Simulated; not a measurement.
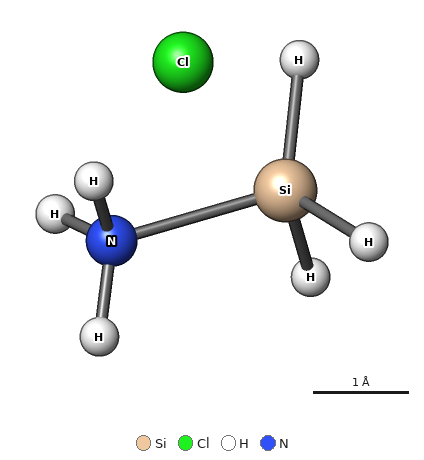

*The structure as given in the input (ball-and-stick view, seen at a tilt).*

Bond lengths as drawn: H–N 1.03 to 1.11 Å, H–Si 1.49 to 1.53 Å and N–Si 1.91 Å.

Molecular dynamics of SiNH6Cl (part 1 of 3)

The run: molecular dynamics of SiNH6Cl. Method and program: RKS PBE-D4/def2-SVP.

It belongs to a series of runs on one base structure; here: dynamics from the highest image of the converged band.

Input:
```yaml
crystal:
  periodic: [false, false, false]
  atoms:
    - { symbol: Si, position_ang: [-0.310743, 0.075988, -0.116692] }
    - { symbol: Cl, position_ang: [0.242292, 0.683389, 2.457765] }
    - { symbol: H, position_ang: [0.748182, -0.947739, 0.112729] }
    - { symbol: H, position_ang: [-0.015509, 1.523979, -0.313088] }
    - { symbol: H, position_ang: [-0.960438, -0.350591, -1.43031] }
    - { symbol: "N", position_ang: [-1.875754, -0.230765, 0.942784] }
    - { symbol: H, position_ang: [-2.227854, -1.199237, 0.901412] }
    - { symbol: H, position_ang: [-2.651933, 0.409081, 0.713957] }
    - { symbol: H, position_ang: [-1.398743, 0.035893, 1.906443] }
basis:
  gaussian: { orbitals: def2-SVP }
hamiltonian:
  xc: pbe
  dispersion: d4
md:
  timestep: 0.5
  n_steps: 200
  ensemble: nve
  temperature: 300.0
  initial_velocities: maxwell_boltzmann
  seed: 8284
```

Machine: 1 thread of Arm Neoverse V2, 24 GiB of memory available, shared host.

Run as:
```bash
dft run input.yaml --threads 1 --pin off --max-ram 2048MiB --backend cpu --events-out ev --progress --plain --runs-dir out
```

The program's output:
```
Engine: dft, aarch64-unknown-linux-gnu
Functional definition: PBE
  parameter kappa = 0.804
  parameter beta = 0.06672455060314922
  exchange = pbe_x(kappa = kappa, mu = beta*pi^2/3)
  correlation = pbe_c(beta = beta)
911 factors; their error is unknown
mean field evaluation 1: about -21964.5903 eV, gradient 4.9e1 eV
mean field evaluation 2: about -21956.6461 eV, gradient 7.6e1 eV
mean field evaluation 4: about -21969.4328 eV, gradient 3.8e0 eV
mean field evaluation 8: about -21969.4712 eV, gradient 3.2e-2 eV
mean field evaluation 16: about -21969.4104 eV, gradient 2.1e-5 eV
mean field -21969.41035640 eV, -807.3609391964 hartree, gradient 2.1e-5 eV, S^2 0.000000; 0 other end points of the search recorded, 0 dependent functions left out
the calculation of the forces begins
reference -21969.41038762 eV, -807.3609403438 hartree; 22, 22 occupied and 58, 58 virtual orbitals, 911 factors
md step     0: t =     0.00 fs  T =   300.0 K  F+E_penalty+E_count = -21969.57631806 eV  E_kin = 0.271446 eV  conserved = -21969.30487206 eV  (25 SCF iters)
these checks for a lower state are left out or cut short: starts, cluster_reference, orbital_swaps, neighbouring_geometries, increment
911 factors; their error is unknown
mean field -21969.40402347 eV, -807.3607064657 hartree, gradient 7.4e-6 eV, S^2 0.000000; 0 other end points of the search recorded, 0 dependent functions left out
the calculation of the forces begins
reference -21969.40405462 eV, -807.3607076102 hartree; 22, 22 occupied and 58, 58 virtual orbitals, 911 factors
md step     1: t =     0.50 fs  T =   293.1 K  F+E_penalty+E_count = -21969.57000825 eV  E_kin = 0.265242 eV  conserved = -21969.30476630 eV  (28 SCF iters)
[... from here on the SCF iterations and repeated set-up lines of each step are left out, up to the last step ...]
md step     2: t =     1.00 fs  T =   273.6 K  F+E_penalty+E_count = -21969.55202390 eV  E_kin = 0.247543 eV  conserved = -21969.30448068 eV  (28 SCF iters)
md step     3: t =     1.50 fs  T =   246.1 K  F+E_penalty+E_count = -21969.52678889 eV  E_kin = 0.222680 eV  conserved = -21969.30410842 eV  (28 SCF iters)
md step     4: t =     2.00 fs  T =   216.9 K  F+E_penalty+E_count = -21969.50006576 eV  E_kin = 0.196286 eV  conserved = -21969.30378014 eV  (28 SCF iters)
md step     5: t =     2.50 fs  T =   191.6 K  F+E_penalty+E_count = -21969.47695895 eV  E_kin = 0.173359 eV  conserved = -21969.30360020 eV  (28 SCF iters)
md step     6: t =     3.00 fs  T =   173.2 K  F+E_penalty+E_count = -21969.46033204 eV  E_kin = 0.156741 eV  conserved = -21969.30359115 eV  (28 SCF iters)
md step     7: t =     3.50 fs  T =   162.2 K  F+E_penalty+E_count = -21969.45043343 eV  E_kin = 0.146739 eV  conserved = -21969.30369492 eV  (27 SCF iters)
md step     8: t =     4.00 fs  T =   156.8 K  F+E_penalty+E_count = -21969.44573461 eV  E_kin = 0.141912 eV  conserved = -21969.30382292 eV  (28 SCF iters)
md step     9: t =     4.50 fs  T =   155.1 K  F+E_penalty+E_count = -21969.44426406 eV  E_kin = 0.140354 eV  conserved = -21969.30390981 eV  (28 SCF iters)
md step    10: t =     5.00 fs  T =   155.5 K  F+E_penalty+E_count = -21969.44462419 eV  E_kin = 0.140687 eV  conserved = -21969.30393757 eV  (28 SCF iters)
md step    11: t =     5.50 fs  T =   157.4 K  F+E_penalty+E_count = -21969.44631293 eV  E_kin = 0.142388 eV  conserved = -21969.30392527 eV  (28 SCF iters)
md step    12: t =     6.00 fs  T =   160.9 K  F+E_penalty+E_count = -21969.44946346 eV  E_kin = 0.145556 eV  conserved = -21969.30390706 eV  (28 SCF iters)
md step    13: t =     6.50 fs  T =   166.2 K  F+E_penalty+E_count = -21969.45432623 eV  E_kin = 0.150412 eV  conserved = -21969.30391421 eV  (28 SCF iters)
md step    14: t =     7.00 fs  T =   173.3 K  F+E_penalty+E_count = -21969.46077838 eV  E_kin = 0.156813 eV  conserved = -21969.30396492 eV  (28 SCF iters)
md step    15: t =     7.50 fs  T =   181.2 K  F+E_penalty+E_count = -21969.46802451 eV  E_kin = 0.163963 eV  conserved = -21969.30406138 eV  (28 SCF iters)
md step    16: t =     8.00 fs  T =   188.3 K  F+E_penalty+E_count = -21969.47455118 eV  E_kin = 0.170361 eV  conserved = -21969.30418985 eV  (28 SCF iters)
md step    17: t =     8.50 fs  T =   192.3 K  F+E_penalty+E_count = -21969.47835470 eV  E_kin = 0.174034 eV  conserved = -21969.30432064 eV  (26 SCF iters)
md step    18: t =     9.00 fs  T =   191.2 K  F+E_penalty+E_count = -21969.47744058 eV  E_kin = 0.173032 eV  conserved = -21969.30440853 eV  (28 SCF iters)
md step    19: t =     9.50 fs  T =   183.6 K  F+E_penalty+E_count = -21969.47055147 eV  E_kin = 0.166151 eV  conserved = -21969.30440074 eV  (28 SCF iters)
md step    20: t =    10.00 fs  T =   169.9 K  F+E_penalty+E_count = -21969.45796920 eV  E_kin = 0.153709 eV  conserved = -21969.30426044 eV  (28 SCF iters)
md step    21: t =    10.50 fs  T =   152.6 K  F+E_penalty+E_count = -21969.44205212 eV  E_kin = 0.138057 eV  conserved = -21969.30399465 eV  (29 SCF iters)
md step    22: t =    11.00 fs  T =   136.4 K  F+E_penalty+E_count = -21969.42706754 eV  E_kin = 0.123391 eV  conserved = -21969.30367631 eV  (29 SCF iters)
md step    23: t =    11.50 fs  T =   126.6 K  F+E_penalty+E_count = -21969.41801575 eV  E_kin = 0.114584 eV  conserved = -21969.30343221 eV  (29 SCF iters)
md step    24: t =    12.00 fs  T =   127.4 K  F+E_penalty+E_count = -21969.41867947 eV  E_kin = 0.115297 eV  conserved = -21969.30338246 eV  (28 SCF iters)
md step    25: t =    12.50 fs  T =   139.5 K  F+E_penalty+E_count = -21969.42981402 eV  E_kin = 0.126249 eV  conserved = -21969.30356467 eV  (28 SCF iters)
md step    26: t =    13.00 fs  T =   159.9 K  F+E_penalty+E_count = -21969.44858445 eV  E_kin = 0.144678 eV  conserved = -21969.30390652 eV  (28 SCF iters)
md step    27: t =    13.50 fs  T =   182.8 K  F+E_penalty+E_count = -21969.46966832 eV  E_kin = 0.165402 eV  conserved = -21969.30426612 eV  (29 SCF iters)
md step    28: t =    14.00 fs  T =   202.1 K  F+E_penalty+E_count = -21969.48740087 eV  E_kin = 0.182887 eV  conserved = -21969.30451416 eV  (29 SCF iters)
md step    29: t =    14.50 fs  T =   213.5 K  F+E_penalty+E_count = -21969.49777868 eV  E_kin = 0.193190 eV  conserved = -21969.30458831 eV  (29 SCF iters)
md step    30: t =    15.00 fs  T =   215.5 K  F+E_penalty+E_count = -21969.49947361 eV  E_kin = 0.194973 eV  conserved = -21969.30450032 eV  (29 SCF iters)
md step    31: t =    15.50 fs  T =   209.3 K  F+E_penalty+E_count = -21969.49371330 eV  E_kin = 0.189405 eV  conserved = -21969.30430871 eV  (29 SCF iters)
md step    32: t =    16.00 fs  T =   198.2 K  F+E_penalty+E_count = -21969.48340595 eV  E_kin = 0.179319 eV  conserved = -21969.30408678 eV  (29 SCF iters)
md step    33: t =    16.50 fs  T =   185.8 K  F+E_penalty+E_count = -21969.47200387 eV  E_kin = 0.168106 eV  conserved = -21969.30389748 eV  (29 SCF iters)
md step    34: t =    17.00 fs  T =   175.4 K  F+E_penalty+E_count = -21969.46248641 eV  E_kin = 0.158702 eV  conserved = -21969.30378395 eV  (28 SCF iters)
md step    35: t =    17.50 fs  T =   169.0 K  F+E_penalty+E_count = -21969.45665537 eV  E_kin = 0.152890 eV  conserved = -21969.30376500 eV  (28 SCF iters)
md step    36: t =    18.00 fs  T =   166.9 K  F+E_penalty+E_count = -21969.45482533 eV  E_kin = 0.150991 eV  conserved = -21969.30383414 eV  (26 SCF iters)
md step    37: t =    18.50 fs  T =   168.0 K  F+E_penalty+E_count = -21969.45593037 eV  E_kin = 0.151970 eV  conserved = -21969.30396050 eV  (28 SCF iters)
md step    38: t =    19.00 fs  T =   170.1 K  F+E_penalty+E_count = -21969.45803427 eV  E_kin = 0.153944 eV  conserved = -21969.30409053 eV  (28 SCF iters)
md step    39: t =    19.50 fs  T =   171.3 K  F+E_penalty+E_count = -21969.45917745 eV  E_kin = 0.155016 eV  conserved = -21969.30416190 eV  (28 SCF iters)
md step    40: t =    20.00 fs  T =   170.4 K  F+E_penalty+E_count = -21969.45834380 eV  E_kin = 0.154216 eV  conserved = -21969.30412773 eV  (28 SCF iters)
md step    41: t =    20.50 fs  T =   168.2 K  F+E_penalty+E_count = -21969.45615276 eV  E_kin = 0.152163 eV  conserved = -21969.30398936 eV  (28 SCF iters)
md step    42: t =    21.00 fs  T =   166.9 K  F+E_penalty+E_count = -21969.45479180 eV  E_kin = 0.150977 eV  conserved = -21969.30381480 eV  (29 SCF iters)
md step    43: t =    21.50 fs  T =   169.4 K  F+E_penalty+E_count = -21969.45694771 eV  E_kin = 0.153233 eV  conserved = -21969.30371518 eV  (29 SCF iters)
md step    44: t =    22.00 fs  T =   177.2 K  F+E_penalty+E_count = -21969.46411919 eV  E_kin = 0.160340 eV  conserved = -21969.30377958 eV  (28 SCF iters)
md step    45: t =    22.50 fs  T =   189.3 K  F+E_penalty+E_count = -21969.47529046 eV  E_kin = 0.171281 eV  conserved = -21969.30400970 eV  (28 SCF iters)
md step    46: t =    23.00 fs  T =   201.8 K  F+E_penalty+E_count = -21969.48690596 eV  E_kin = 0.182592 eV  conserved = -21969.30431395 eV  (29 SCF iters)
md step    47: t =    23.50 fs  T =   209.6 K  F+E_penalty+E_count = -21969.49425456 eV  E_kin = 0.189693 eV  conserved = -21969.30456123 eV  (28 SCF iters)
md step    48: t =    24.00 fs  T =   208.7 K  F+E_penalty+E_count = -21969.49346555 eV  E_kin = 0.188814 eV  conserved = -21969.30465105 eV  (28 SCF iters)
md step    49: t =    24.50 fs  T =   197.3 K  F+E_penalty+E_count = -21969.48306480 eV  E_kin = 0.178511 eV  conserved = -21969.30455372 eV  (28 SCF iters)
md step    50: t =    25.00 fs  T =   177.0 K  F+E_penalty+E_count = -21969.46447931 eV  E_kin = 0.160173 eV  conserved = -21969.30430599 eV  (29 SCF iters)
md step    51: t =    25.50 fs  T =   152.0 K  F+E_penalty+E_count = -21969.44150551 eV  E_kin = 0.137520 eV  conserved = -21969.30398539 eV  (29 SCF iters)
md step    52: t =    26.00 fs  T =   127.6 K  F+E_penalty+E_count = -21969.41911995 eV  E_kin = 0.115440 eV  conserved = -21969.30367990 eV  (29 SCF iters)
md step    53: t =    26.50 fs  T =   109.0 K  F+E_penalty+E_count = -21969.40209148 eV  E_kin = 0.098625 eV  conserved = -21969.30346601 eV  (29 SCF iters)
md step    54: t =    27.00 fs  T =    99.9 K  F+E_penalty+E_count = -21969.39376596 eV  E_kin = 0.090373 eV  conserved = -21969.30339300 eV  (29 SCF iters)
md step    55: t =    27.50 fs  T =   101.5 K  F+E_penalty+E_count = -21969.39528445 eV  E_kin = 0.091812 eV  conserved = -21969.30347242 eV  (26 SCF iters)
md step    56: t =    28.00 fs  T =   112.4 K  F+E_penalty+E_count = -21969.40539499 eV  E_kin = 0.101718 eV  conserved = -21969.30367736 eV  (29 SCF iters)
md step    57: t =    28.50 fs  T =   129.3 K  F+E_penalty+E_count = -21969.42089909 eV  E_kin = 0.116956 eV  conserved = -21969.30394322 eV  (29 SCF iters)
md step    58: t =    29.00 fs  T =   147.5 K  F+E_penalty+E_count = -21969.43767159 eV  E_kin = 0.133488 eV  conserved = -21969.30418342 eV  (29 SCF iters)
md step    59: t =    29.50 fs  T =   163.2 K  F+E_penalty+E_count = -21969.45201521 eV  E_kin = 0.147700 eV  conserved = -21969.30431485 eV  (29 SCF iters)
md step    60: t =    30.00 fs  T =   174.2 K  F+E_penalty+E_count = -21969.46193522 eV  E_kin = 0.157642 eV  conserved = -21969.30429316 eV  (29 SCF iters)
md step    61: t =    30.50 fs  T =   180.9 K  F+E_penalty+E_count = -21969.46778811 eV  E_kin = 0.163644 eV  conserved = -21969.30414371 eV  (28 SCF iters)
md step    62: t =    31.00 fs  T =   185.6 K  F+E_penalty+E_count = -21969.47186228 eV  E_kin = 0.167902 eV  conserved = -21969.30396075 eV  (28 SCF iters)
md step    63: t =    31.50 fs  T =   191.3 K  F+E_penalty+E_count = -21969.47693563 eV  E_kin = 0.173077 eV  conserved = -21969.30385873 eV  (28 SCF iters)
md step    64: t =    32.00 fs  T =   199.6 K  F+E_penalty+E_count = -21969.48454077 eV  E_kin = 0.180637 eV  conserved = -21969.30390370 eV  (28 SCF iters)
md step    65: t =    32.50 fs  T =   209.9 K  F+E_penalty+E_count = -21969.49398040 eV  E_kin = 0.189910 eV  conserved = -21969.30407001 eV  (28 SCF iters)
md step    66: t =    33.00 fs  T =   219.3 K  F+E_penalty+E_count = -21969.50270133 eV  E_kin = 0.198437 eV  conserved = -21969.30426465 eV  (28 SCF iters)
md step    67: t =    33.50 fs  T =   224.7 K  F+E_penalty+E_count = -21969.50769866 eV  E_kin = 0.203310 eV  conserved = -21969.30438827 eV  (28 SCF iters)
md step    68: t =    34.00 fs  T =   224.0 K  F+E_penalty+E_count = -21969.50703616 eV  E_kin = 0.202649 eV  conserved = -21969.30438717 eV  (28 SCF iters)
md step    69: t =    34.50 fs  T =   217.1 K  F+E_penalty+E_count = -21969.50069180 eV  E_kin = 0.196424 eV  conserved = -21969.30426815 eV  (28 SCF iters)
md step    70: t =    35.00 fs  T =   206.0 K  F+E_penalty+E_count = -21969.49049114 eV  E_kin = 0.186412 eV  conserved = -21969.30407901 eV  (28 SCF iters)
md step    71: t =    35.50 fs  T =   194.0 K  F+E_penalty+E_count = -21969.47938234 eV  E_kin = 0.175500 eV  conserved = -21969.30388257 eV  (28 SCF iters)
md step    72: t =    36.00 fs  T =   184.3 K  F+E_penalty+E_count = -21969.47046107 eV  E_kin = 0.166728 eV  conserved = -21969.30373343 eV  (28 SCF iters)
md step    73: t =    36.50 fs  T =   179.5 K  F+E_penalty+E_count = -21969.46609113 eV  E_kin = 0.162422 eV  conserved = -21969.30366905 eV  (29 SCF iters)
md step    74: t =    37.00 fs  T =   180.8 K  F+E_penalty+E_count = -21969.46730032 eV  E_kin = 0.163595 eV  conserved = -21969.30370568 eV  (26 SCF iters)
md step    75: t =    37.50 fs  T =   187.5 K  F+E_penalty+E_count = -21969.47352948 eV  E_kin = 0.169695 eV  conserved = -21969.30383433 eV  (27 SCF iters)
md step    76: t =    38.00 fs  T =   197.6 K  F+E_penalty+E_count = -21969.48277911 eV  E_kin = 0.178758 eV  conserved = -21969.30402117 eV  (28 SCF iters)
md step    77: t =    38.50 fs  T =   207.7 K  F+E_penalty+E_count = -21969.49216544 eV  E_kin = 0.187956 eV  conserved = -21969.30420911 eV  (29 SCF iters)
md step    78: t =    39.00 fs  T =   215.0 K  F+E_penalty+E_count = -21969.49883418 eV  E_kin = 0.194505 eV  conserved = -21969.30432888 eV  (29 SCF iters)
md step    79: t =    39.50 fs  T =   217.4 K  F+E_penalty+E_count = -21969.50102352 eV  E_kin = 0.196696 eV  conserved = -21969.30432759 eV  (29 SCF iters)
md step    80: t =    40.00 fs  T =   215.1 K  F+E_penalty+E_count = -21969.49885971 eV  E_kin = 0.194662 eV  conserved = -21969.30419758 eV  (29 SCF iters)
md step    81: t =    40.50 fs  T =   210.5 K  F+E_penalty+E_count = -21969.49442213 eV  E_kin = 0.190426 eV  conserved = -21969.30399610 eV  (29 SCF iters)
md step    82: t =    41.00 fs  T =   206.7 K  F+E_penalty+E_count = -21969.49083883 eV  E_kin = 0.187015 eV  conserved = -21969.30382401 eV  (27 SCF iters)
md step    83: t =    41.50 fs  T =   206.6 K  F+E_penalty+E_count = -21969.49074139 eV  E_kin = 0.186969 eV  conserved = -21969.30377196 eV  (27 SCF iters)
md step    84: t =    42.00 fs  T =   211.1 K  F+E_penalty+E_count = -21969.49490452 eV  E_kin = 0.191040 eV  conserved = -21969.30386432 eV  (27 SCF iters)
md step    85: t =    42.50 fs  T =   218.7 K  F+E_penalty+E_count = -21969.50188782 eV  E_kin = 0.197842 eV  conserved = -21969.30404606 eV  (27 SCF iters)
md step    86: t =    43.00 fs  T =   226.2 K  F+E_penalty+E_count = -21969.50887042 eV  E_kin = 0.204651 eV  conserved = -21969.30421952 eV  (27 SCF iters)
md step    87: t =    43.50 fs  T =   230.8 K  F+E_penalty+E_count = -21969.51313145 eV  E_kin = 0.208830 eV  conserved = -21969.30430155 eV  (27 SCF iters)
md step    88: t =    44.00 fs  T =   231.1 K  F+E_penalty+E_count = -21969.51332552 eV  E_kin = 0.209061 eV  conserved = -21969.30426429 eV  (27 SCF iters)
md step    89: t =    44.50 fs  T =   227.5 K  F+E_penalty+E_count = -21969.50994408 eV  E_kin = 0.205807 eV  conserved = -21969.30413691 eV  (27 SCF iters)
md step    90: t =    45.00 fs  T =   222.0 K  F+E_penalty+E_count = -21969.50488488 eV  E_kin = 0.200902 eV  conserved = -21969.30398327 eV  (27 SCF iters)
md step    91: t =    45.50 fs  T =   217.3 K  F+E_penalty+E_count = -21969.50048221 eV  E_kin = 0.196617 eV  conserved = -21969.30386560 eV  (27 SCF iters)
md step    92: t =    46.00 fs  T =   215.2 K  F+E_penalty+E_count = -21969.49853736 eV  E_kin = 0.194718 eV  conserved = -21969.30381955 eV  (27 SCF iters)
```

Time and hardware: the PBE-D4/def2-SVP dynamics run behind this (9 atoms in its input) needed 6.3 min of wall time on one thread of Arm Neoverse V2. The machine was shared, and the program was a development build.
